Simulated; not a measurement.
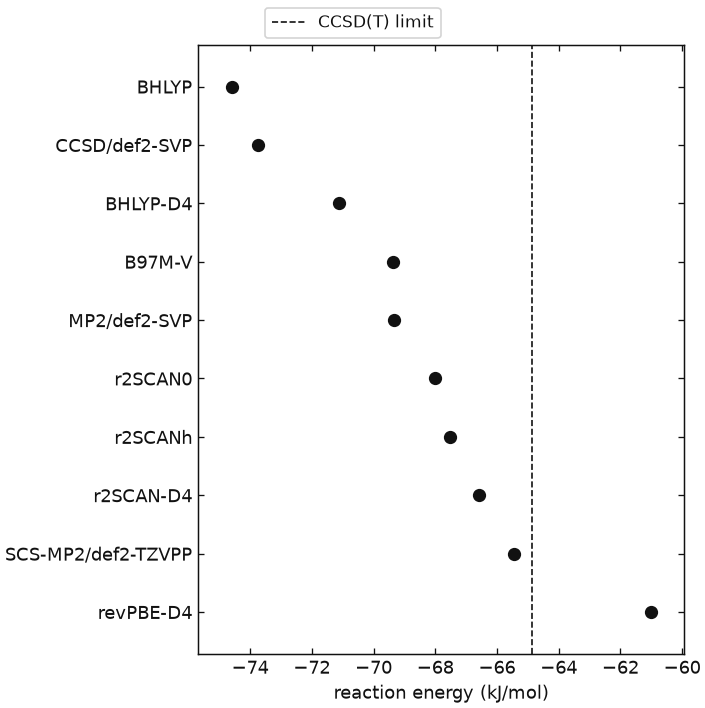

Electronic reaction energy of ZrH₃S₃Cl ([SH][Zr]([SH])([SH])[Cl]) + HCl (Cl) → ZrH₂S₂Cl₂ ([SH][Zr]([SH])([Cl])[Cl]) + H₂S (S) (SMILES in brackets) at several levels (functionals in def2-TZVPP unless a basis is named), isolated molecules at PBE0-D4 triple-zeta geometries, minima by their frequencies, no zero-point or thermal terms. The line is frozen-core CCSD(T) at the basis limit (MP2 extrapolated from triple and quadruple zeta, plus CCSD(T) less MP2 in a smaller set). No dispersion term is added to BHLYP, r2SCAN0 and r2SCANh. The distance of CCSD/def2-SVP, MP2/def2-SVP and SCS-MP2/def2-TZVPP to the limit includes basis error. Core potentials past Kr.

What do zero-point energy and temperature add?

Answer. Zero-point change 2.3 kJ/mol; at 298.15 K and 1 bar the CCSD(T) limit plus thermal terms gives an enthalpy of reaction of −63.5 and a free energy of −65.7 kJ/mol (harmonic PBE0-D4 modes, ideal gas).

Give the values.

Answer.
```tsv
level	kJ/mol	less CCSD(T) limit
BHLYP	−74.6	−9.7
CCSD/def2-SVP	−73.8	−8.9
BHLYP-D4	−71.1	−6.3
B97M-V	−69.4	−4.5
MP2/def2-SVP	−69.3	−4.5
r2SCAN0	−68.0	−3.1
r2SCANh	−67.5	−2.7
r2SCAN-D4	−66.6	−1.7
SCS-MP2/def2-TZVPP	−65.5	−0.6
revPBE-D4	−61.0	3.8
CCSD(T) limit	−64.9	0.0
```

Caveats: outer-core shells are correlated without core-valence functions, which makes the correlated values less sure.
